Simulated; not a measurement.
C10H8Br2N2Ni (triplet)

```tsv
atom	x (Å)	y (Å)	z (Å)
Ni	-1.6434	-1.6576	0.0042
N	0.3205	-1.5093	-0.1026
C	1.1640	-2.5436	-0.1900
C	2.5446	-2.3649	-0.2432
C	3.0539	-1.0634	-0.1992
C	2.1713	0.0110	-0.1016
C	0.7947	-0.2431	-0.0539
C	-0.2495	0.7925	0.0524
C	-0.0069	2.1712	0.0973
C	-1.0885	3.0450	0.1950
C	-2.3856	2.5248	0.2419
C	-2.5528	1.1427	0.1919
N	-1.5116	0.3077	0.1045
H	0.7045	-3.5368	-0.2157
H	3.2041	-3.2324	-0.3162
H	4.1321	-0.8866	-0.2367
H	2.5488	1.0344	-0.0614
H	1.0132	2.5573	0.0544
H	-0.9207	4.1247	0.2308
H	-3.2585	3.1772	0.3149
H	-3.5420	0.6750	0.2193
Br	-2.4593	-2.0588	-2.1304
Br	-2.0330	-2.4668	2.1442
```

Geometry: r2SCAN-D4/def2-SVP.

All numbers below come from UKS PBE0-D4/def2-TZVP.

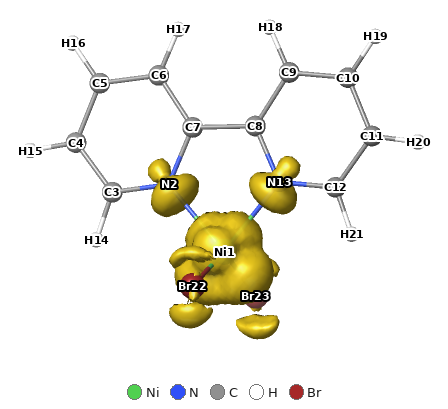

Figure 1. Isosurfaces of the spin density (α minus β) at +0.03 (yellow) and −0.03 e/Å³ (cyan), seen at an oblique angle.

Question: Where is the unpaired spin?

Answer: The unpaired spin (2 electrons) lies mostly on Ni1 (about 1.7), Br23 (about 0.1) and Br22 (about 0.1), in electrons by Hirshfeld's partition. Only one sign reaches the isovalue.

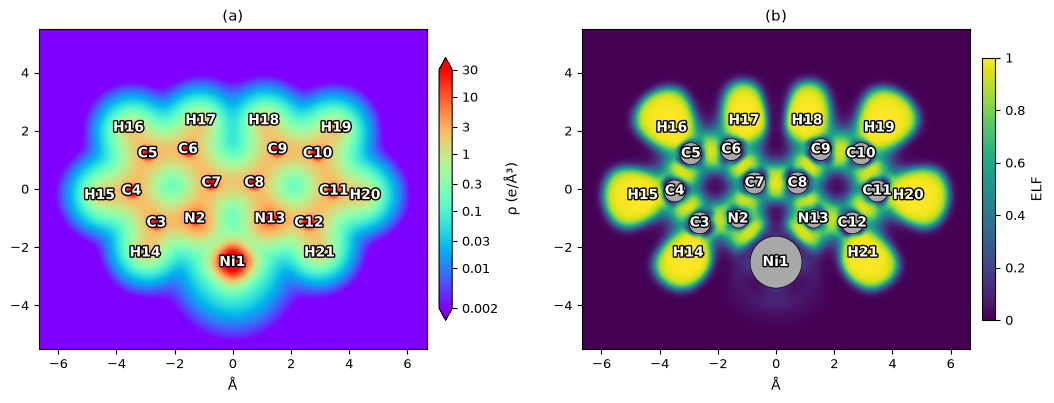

Figure 2. (a) electron density; (b) ELF on the plane of atoms N2, C7 and C8. Grey discs cover the atomic cores in the ELF map.

Question: What does the map show?

Answer: The section cuts through Ni, N, C and H sites.
C–N (1.34 Å): the density is about 2.5 e/Å³ at the midpoint; the ELF peaks at about 0.90 between the atoms (localised, covalent bonding).
C–C (1.39 Å): ρ is about 2.1 e/Å³ halfway; the ELF peaks at about 0.95 between the atoms (a covalent bond).
Ni–N (1.97 Å): the density is about 0.63 e/Å³ at the midpoint; the ELF peaks at about 0.95 in the valence shell of N, 0.6 Å from its nucleus, and is about 0.25 at the midpoint.
C–H (1.09 Å): ρ is about 2.1 e/Å³ halfway; the ELF climbs to about 1 towards the hydrogen, as it does in any bond to H; an ordinary covalent bond to hydrogen.
C–C (1.47 Å): ρ is about 1.9 e/Å³ halfway; the ELF peaks at about 0.95 between the atoms, as expected for localised, covalent bonding.

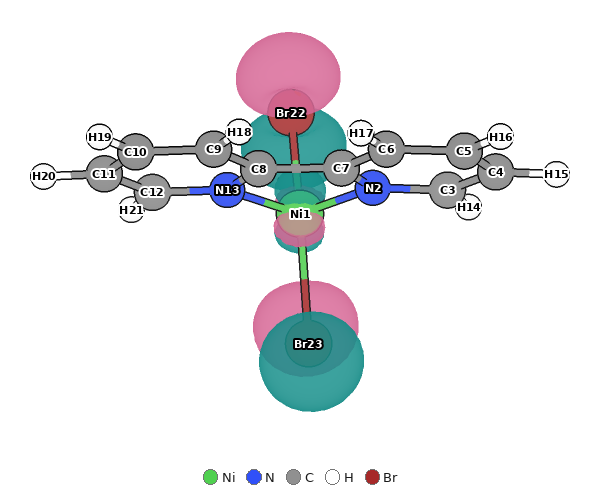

Figure 3. One frontier orbital at ±0.15 Å⁻³ᐟ² (teal and pink are the two phases), seen from one side.

Question: Which orbital is it: HOMO (β) or LUMO (β)?

Answer: The HOMO (β), at −6.30 eV. Its weight (Hirshfeld) is mainly on Br22 (about 45 %), Br23 (about 45 %) and Ni1 (about 10 %); largely a combination of lone pairs on Br22 and Br23.

The PBE0-D4/def2-TZVP single point behind this (23 atoms in its input) took 61 s on 8 threads of Intel Xeon 6975P-C. Launch command: `dft run in.yaml --threads 8 --pin off --events-out ev --progress --plain --max-ram 19148MiB`. The host was shared with other jobs. The program was a development build.
